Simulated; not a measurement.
C$_{3}$H$_{8}$OSi: several calculations on one system

**1. Relaxation**

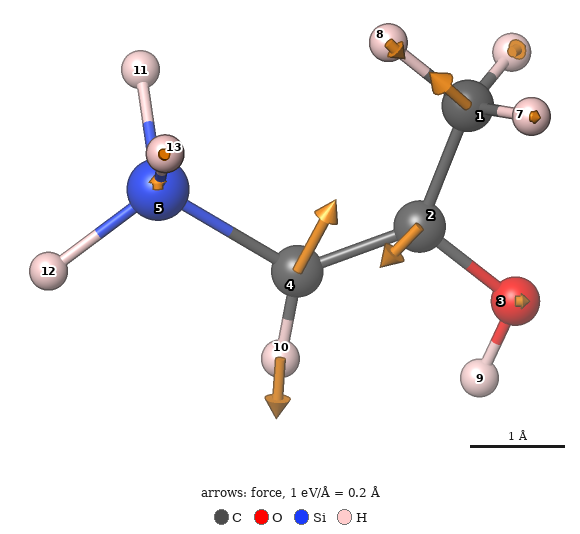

Starting geometry of C3H8OSi with the computed forces as orange arrows. The picture is a ball-and-stick view, seen at a tilt.

The run was meant to prepare an end point of a later path (torsion) calculation, from a guessed geometry; whether the relaxed structure still is that end point isn't judged here.

Theory: RKS BLYP-D4/6-31G* in the program. Settings: no spin polarisation; force threshold 0.015 eV/Å; at most 40 steps.

### Is this structure relaxed? If not, where do the atoms go?

It isn't relaxed: the largest force vector, on a C atom, is 4.68 eV/Å. The final displacements follow the starting forces only in part (cosine between the two patterns 0.44). The largest moves after the best rigid fit, 0.097 Å, are those of H atoms. Largest moves by element: H 0.097 Å, C 0.065 Å, O 0.063 Å, Si 0.053 Å. Among the contacts that change: C–H 1.014 → 1.100 Å, C–H 1.155 → 1.099 Å, C–C 1.457 → 1.509 Å, C–C 1.397 → 1.358 Å. Bond angles that change, for instance: O–C–C 119.1° → 123.8°, C–C–H 114.8° → 110.2°, C–C–C 130.6° → 126.5°. The energy falls by 0.394 eV in 5 geometry steps. The largest force component goes from 4.2 to 0.0096 eV/Å. The run took 12 s on 2 threads of Arm Neoverse V2 (shared host), peak memory 0.13 GiB.

**2. Relaxation**

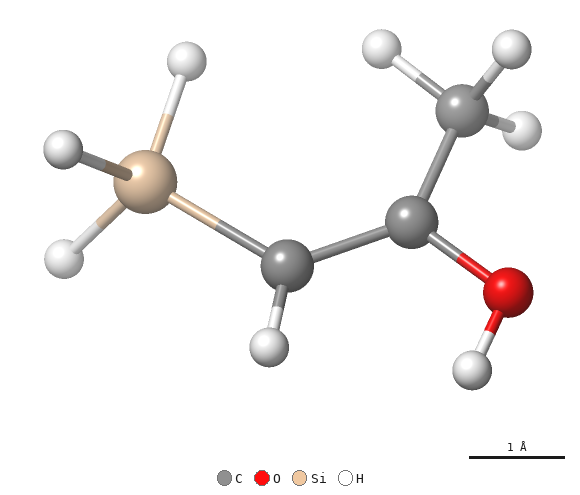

This is the input geometry for a relaxation of C$_{3}$H$_{8}$OSi. A ball-and-stick model, seen at a tilt.

The run was meant to prepare an end point of a later path (torsion) calculation, from a guessed geometry; whether the relaxed structure still is that end point isn't judged here.

Theory: RKS BLYP-D4/6-31G*.

Input file:
```yaml
crystal:
  periodic: [false, false, false]
  atoms:
    - { symbol: C, position_ang: [-1.2155, -0.7445, 0.9127] }
    - { symbol: C, position_ang: [0.0361, -0.941, 0.1925] }
    - { symbol: O, position_ang: [0.4184, -2.255, 0.2558] }
    - { symbol: C, position_ang: [0.8601, -0.0248, -0.4657] }
    - { symbol: Si, position_ang: [0.4843, 1.7481, -0.7331] }
    - { symbol: H, position_ang: [-1.1675, -0.95, 1.9574] }
    - { symbol: H, position_ang: [-2.0196, -1.3247, 0.4647] }
    - { symbol: H, position_ang: [-1.5667, 0.3542, 0.8447] }
    - { symbol: H, position_ang: [1.2992, -2.3373, -0.1599] }
    - { symbol: H, position_ang: [1.7157, -0.339, -0.9094] }
    - { symbol: H, position_ang: [0.36329, 2.01708, -2.22627] }
    - { symbol: H, position_ang: [-0.83215, 2.02959, -0.10657] }
    - { symbol: H, position_ang: [1.55733, 2.68916, -0.17744] }
basis:
  gaussian: { orbitals: "6-31G*" }
hamiltonian:
  xc: blyp
  dispersion: d4
relax:
  f_tol: 0.015
  max_steps: 40
```

Command:
```bash
dft run input.yaml --threads 2 --pin off --max-ram 3072MiB --backend cpu --events-out ev --progress --plain --runs-dir out
```

Where does the relaxation end?

Answer. Over 5 geometry steps the energy falls by 9.17 kcal/mol. Largest force component: 4 eV/Å at the start, 0.01 eV/Å at the end. The largest move after the best rigid fit is that of H12, 0.17 Å. Largest moves by element: H 0.17 Å, O 0.07 Å, C 0.06 Å, Si 0.05 Å. Some distances before and after: C4–H10 1.014 → 1.102 Å, C1–H8 1.155 → 1.097 Å, C1–C2 1.457 → 1.508 Å, C1–H6 1.066 → 1.104 Å. Bond angles that change, for instance: C2–C1–H6 114.8° → 109.9°, H6–C1–H8 104.8° → 109.0°, C4–Si5–H12 107.7° → 111.8°. Cost: 12 s on 2 threads of Arm Neoverse V2, with other jobs on the host, peak memory 0.13 GiB.

The structure at the end:

```xyz
13

C    -1.2428   -0.7258    0.9115
C     0.0659   -0.9421    0.1935
O     0.4407   -2.2672    0.3196
C     0.8065   -0.0256   -0.4846
Si    0.4605    1.7819   -0.7592
H    -1.1361   -0.9922    1.9772
H    -2.0180   -1.3883    0.4896
H    -1.5827    0.3144    0.8366
H     1.2936   -2.3865   -0.1544
H     1.7401   -0.3980   -0.9368
H     0.4120    2.1085   -2.2237
H    -0.8427    2.1973   -0.1522
H     1.5359    2.6454   -0.1677
```

After the run, drawn alike:

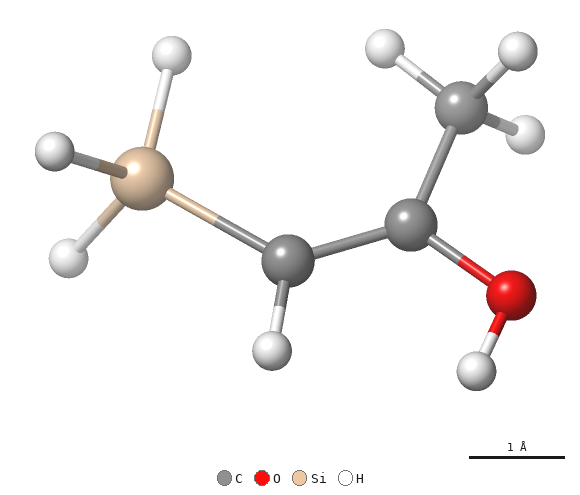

**3. Path**

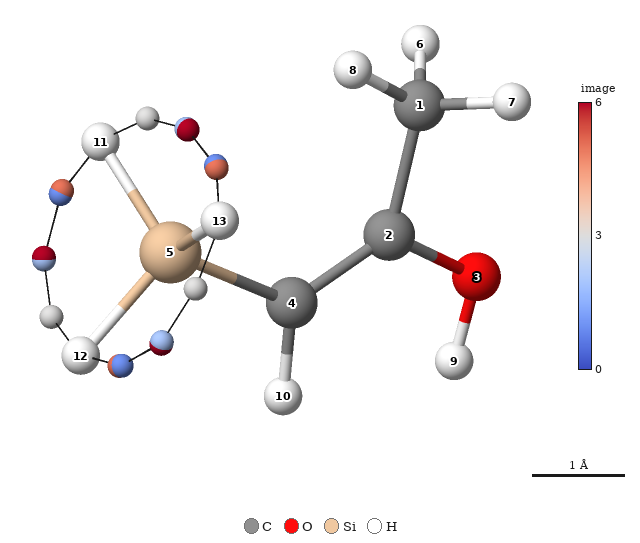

A search for the minimum-energy path of C3H8OSi by the nudged elastic band. Images are numbered from 0 (start) to 6 (end). The start is drawn whole; smaller spheres mark the moving atoms (H) in the later images, joined by lines and coloured by the number of the image. Style: ball-and-stick. Shown at a tilt.

All numbers below come from RKS BLYP-D4/6-31G*. Set-up: 5 movable images; climbing image; force threshold 0.05 eV/Å; iteration limit 60; starting path by image-dependent pair potential.

Q: Describe the path and its energy.

A: The motion is a rotation about the C4–Si5 bond by about 180°. No bond forms or breaks between the ends. Relative to the start the highest point is image 0 at 0.000 eV and the end lies at −0.010 eV, but the profile dips to −0.010 eV at image 2 on the way, so there is an intermediate minimum on the way. The band converged in 7 iterations. The largest component of the band force went from 1.1 to 0.029 eV/Å.
